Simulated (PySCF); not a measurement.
## What a change does: excited-state calculation on AsH3

System: AsH3 (Arsine), SMILES [AsH3].
Method of run 1: TDDFT HF/def2-SVPD, vertical, gas phase, core orbitals frozen in the response (PySCF 2.14.0).

The geometry comes from this level: PBE0-D3(BJ)/def2-SVP. Text and figures count atoms from 1; the logs count them from 0 in places.

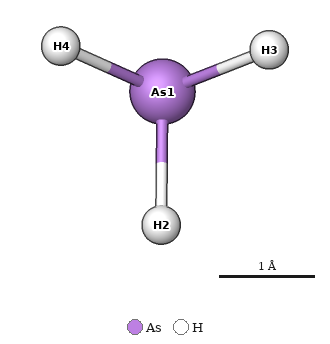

The structure as given in the input (ball-and-stick view, seen at a tilt; atoms are numbered from 1 in the order of the input). Bond lengths as drawn: As–H 1.52 to 1.53 Å.

## Input file, run 1
```
{"job": {"kind": "uv", "xc": "HF", "basis": "def2-SVPD", "ip": true}, "charge": 0, "multiplicity": 1}
As     0.037315    -0.038134     0.617511
H     -0.715955    -1.043446    -0.246865
H     -0.500254     1.139167    -0.189432
H      1.282654    -0.138477    -0.257395
```

The first line tells a small driver script what to run in PySCF; the rest is the geometry in Å.

Launched with:
```bash
OMP_NUM_THREADS=1 python <driver script> task.json out
```

Hardware: 1 CPU thread, shared host.

## Output (run 1)
```
final grid: 29192 points
cycle   1  E = -2235.6393193434  dE = -1.026e+00  |g| = 1.484e-01  |ddm| = 1.801e+00
cycle   2  E = -2235.6507034604  dE = -1.138e-02  |g| = 4.651e-02  |ddm| = 2.553e-01
cycle   3  E = -2235.6518639625  dE = -1.161e-03  |g| = 1.838e-02  |ddm| = 1.584e-01
cycle   4  E = -2235.6520281148  dE = -1.642e-04  |g| = 4.607e-03  |ddm| = 5.452e-02
cycle   5  E = -2235.6520407878  dE = -1.267e-05  |g| = 1.179e-03  |ddm| = 1.091e-02
cycle   6  E = -2235.6520420538  dE = -1.266e-06  |g| = 1.756e-04  |ddm| = 5.211e-03
cycle   7  E = -2235.6520420740  dE = -2.024e-08  |g| = 2.938e-05  |ddm| = 6.941e-04
cycle   8  E = -2235.6520420744  dE = -4.266e-10  |g| = 3.672e-06  |ddm| = 1.045e-04
converged SCF energy = -2235.6520420744

Static polarisability (au): isotropic 34.017, principal 34.000 34.008 34.043

Singlet excitations
state   eV       nm        f      main configurations
  1   7.4554    166.3   0.11191   H->L+1 0.85
  2   7.4557    166.3   0.11190   H->L+2 0.85
  3   7.4782    165.8   0.18850   H->L 0.97
  4   9.9866    124.2   0.00000   H-1->L+2 0.45, H-2->L+1 0.45
  5  10.0488    123.4   0.00768   H->L+3 0.82
  6  10.0492    123.4   0.00779   H->L+4 0.82
  7  10.2767    120.6   0.10001   H->L+5 0.79, H-1->L+1 0.10, H-2->L+2 0.10
  8  10.3700    119.6   0.36378   H-1->L 0.84
  9  10.3705    119.6   0.36275   H-2->L 0.84
 10  10.7672    115.1   0.29872   H-1->L+1 0.29, H-2->L+2 0.29, H-2->L+1 0.13

Triplet excitations (Tamm-Dancoff, eV): 5.6175 5.6182 6.8026 8.1694
Vertical ionisation energy (delta-SCF) = 9.4119 eV
```

For run 2 the input was changed thus:
```diff
-"xc": "HF"
+"xc": "PBE0"
```

Predict how the results change.

The total energies belong to different methods, so their difference says nothing on which is more stable or more accurate. The HOMO goes from −10.35 to −7.79 eV. The LUMO goes from 2.61 to 0.47 eV. The lowest excitation goes from 7.46 to 6.92 eV. The strongest computed line goes from 10.37 to 10.10 eV (the strongest in each run, whichever transition that is). The method changes from HF to PBE0. The SCF takes 9 iterations against 8.

## Output (run 2)
```
coarse grid: 14752 points
cycle   1  E = -2237.1056489907  dE = -9.054e-01  |g| = 1.667e-01  |ddm| = 1.876e+00
cycle   2  E = -2237.1078907479  dE = -2.242e-03  |g| = 1.113e-01  |ddm| = 4.180e-01
cycle   3  E = -2237.1091588085  dE = -1.268e-03  |g| = 5.619e-03  |ddm| = 8.911e-02
cycle   4  E = -2237.1091650294  dE = -6.221e-06  |g| = 2.811e-03  |ddm| = 1.959e-02
final grid: 29192 points
cycle   5  E = -2237.1091765958  dE = -3.390e-07  |g| = 3.191e-03  |ddm| = 1.013e-02
cycle   6  E = -2237.1091765601  dE =  3.572e-08  |g| = 3.506e-03  |ddm| = 9.957e-03
cycle   7  E = -2237.1091780688  dE = -1.509e-06  |g| = 9.227e-05  |ddm| = 4.662e-03
cycle   8  E = -2237.1091780719  dE = -3.118e-09  |g| = 2.144e-06  |ddm| = 2.484e-04
cycle   9  E = -2237.1091780719  dE = -3.638e-12  |g| = 7.096e-07  |ddm| = 1.004e-05
converged SCF energy = -2237.1091780719

Static polarisability (au): isotropic 34.836, principal 34.554 34.562 35.393

Singlet excitations
state   eV       nm        f      main configurations
  1   6.9244    179.1   0.15313   H->L 0.99
  2   7.1838    172.6   0.07317   H->L+1 0.91
  3   7.1843    172.6   0.07314   H->L+2 0.91
  4   9.0740    136.6   0.00000   H-2->L+1 0.46, H-1->L+2 0.46
  5   9.3571    132.5   0.07820   H-2->L 0.46, H-1->L 0.28
  6   9.3579    132.5   0.07857   H-1->L 0.45, H-2->L 0.28
  7   9.4768    130.8   0.00542   H->L+3 0.69, H-1->L 0.12
  8   9.4772    130.8   0.00542   H->L+4 0.69, H-2->L 0.12
  9   9.6102    129.0   0.03417   H->L+5 0.67, H-1->L+1 0.15, H-2->L+2 0.15
 10  10.1017    122.7   0.50133   H->L+3 0.18, H-1->L+1 0.18, H-2->L+2 0.18

Triplet excitations (Tamm-Dancoff, eV): 5.8161 5.8168 6.4841 7.9357
Vertical ionisation energy (delta-SCF) = 10.3842 eV
```

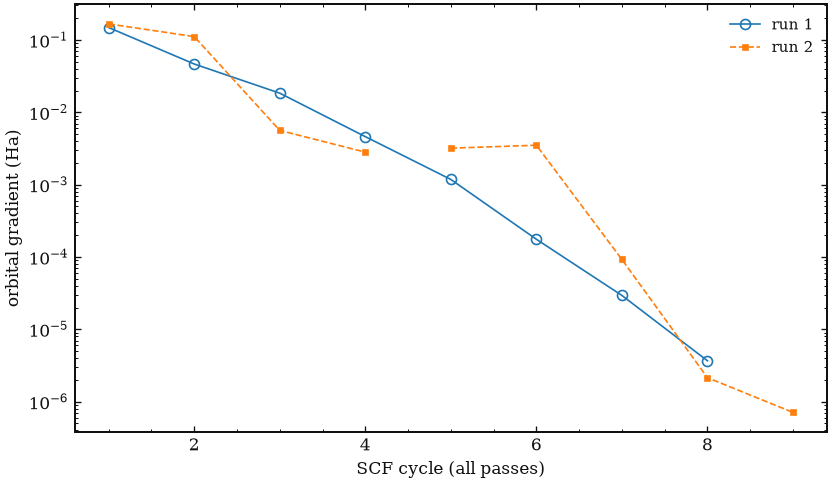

Convergence of the two runs: orbital gradient against the SCF cycle. A break in a curve parts two SCF passes (coarse and final grid). Run 1 takes 8 cycles in all, and run 2 takes 9.

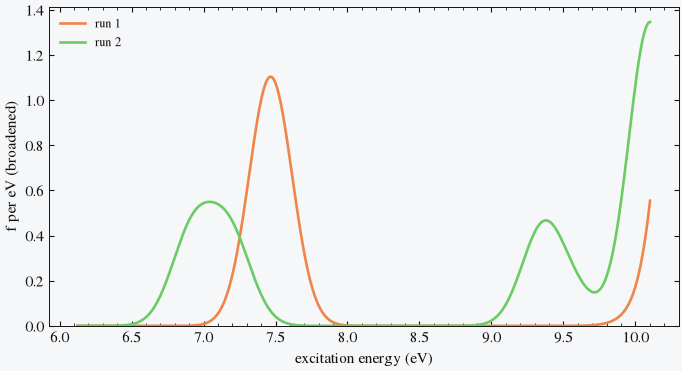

Absorption of the two runs from their computed states, each broadened by a Gaussian of 0.35 eV full width; the range ends where the shorter list of states ends.

## The two runs side by side

| quantity | run 1 | run 2 |
| --- | --- | --- |
| outcome | converged | converged |
| total energy (hartree) | −2235.652042 | −2237.109178 |
| HOMO (eV) | −10.35 | −7.79 |
| LUMO (eV) | 2.61 | 0.47 |
| dipole moment (D) | 0.37 | 0.34 |
| lowest excitation (eV) | 7.46 | 6.92 |
| SCF iterations | 8 | 9 |
| strongest computed line (eV) | 10.37 | 10.10 |
| basis functions | 62 | 62 |
| wall time (shared host) | 0.96 s | 3.7 s |

For both runs: Spin–orbit coupling is left out, which matters for the heavy atoms.

Hardware used for the timed runs behind this: one thread of Arm Neoverse N1. The machines were shared with other jobs.
